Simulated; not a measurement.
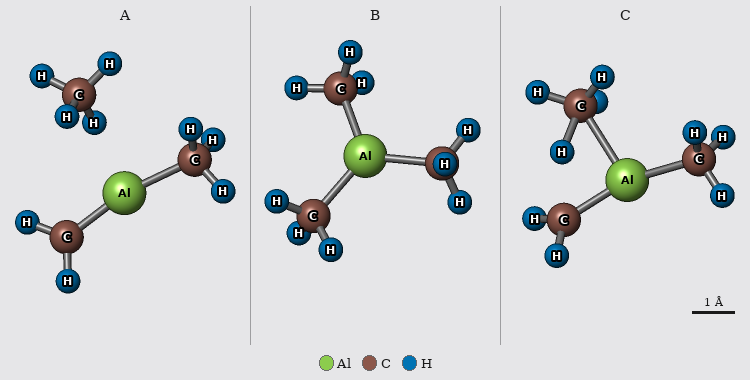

Three geometries of C$_{3}$H$_{9}$Al: a saddle point and the two minima that it joins, in shuffled order. Style: ball-and-stick. Shown from a free direction. Sticks join atoms that are closer than about 1.2 times the sum of their covalent radii (a little more with hydrogen).

Stationary points at PBE0-D4/def2-TZVP, single-point energies with CCSD(T)/CBS, B3LYP-D4, wB97X-V (def2-TZVPP where no basis is named). The energies are electronic, without zero-point or thermal terms, and both ends are the minima reached downhill from the saddle, with any fragments still in contact. CCSD(T)/CBS stands for a frozen-core estimate: MP2 correlation extrapolated from def2-TZVPP and def2-QZVPP, CCSD(T) minus MP2 from the smaller set.

Q: Identify the saddle point and describe the reaction.

A: Frame C is the saddle point. Counted by bonded pieces, B holds C₃H₉Al and A holds CH₄ + C₂H₅Al. From B over the saddle to A, a bond forms: C–H (3.60 → 1.36 → 1.10 Å). Bonds break: Al–C (1.96 → 2.19 → 2.73 Å), C–H (1.10 → 1.65 → 2.97 Å). The saddle has one imaginary mode, 1340i cm⁻¹. With CCSD(T)/CBS the barrier is 79.4 kcal/mol from B and 20.2 kcal/mol from A, and A lies 59.3 kcal/mol above B.

| level | barrier from B (kcal/mol) | barrier from A (kcal/mol) | A less B (kcal/mol) |
| --- | --- | --- | --- |
| CCSD(T)/CBS | 79.4 | 20.2 | 59.3 |
| B3LYP-D4 | 78.1 | 20.1 | 58.0 |
| wB97X-V | 82.6 | 19.9 | 62.6 |

Against CCSD(T)/CBS, B3LYP-D4 comes closest on the barrier from B (−1.3 kcal/mol) and wB97X-V misses most (+3.1 kcal/mol).

Wall-clock times with 13 atoms in the input, where recorded: B3LYP-D4/def2-TZVPP (3 runs), 1.9 to 2 s each; wB97X-V/def2-TZVPP (3 runs), 5.5 to 6 s each; PBE0-D4/def2-TZVP vibrational analysis (3 runs), 1.8 to 2 min each. They ran on 4 threads of Arm Neoverse V2. Launch command: `dft run in.yaml --threads 4 --pin off --events-out ev --progress --plain --max-ram 9574MiB`. The times give a sense of scale, and aren't a controlled comparison. The hosts were shared, and the program was a development build.
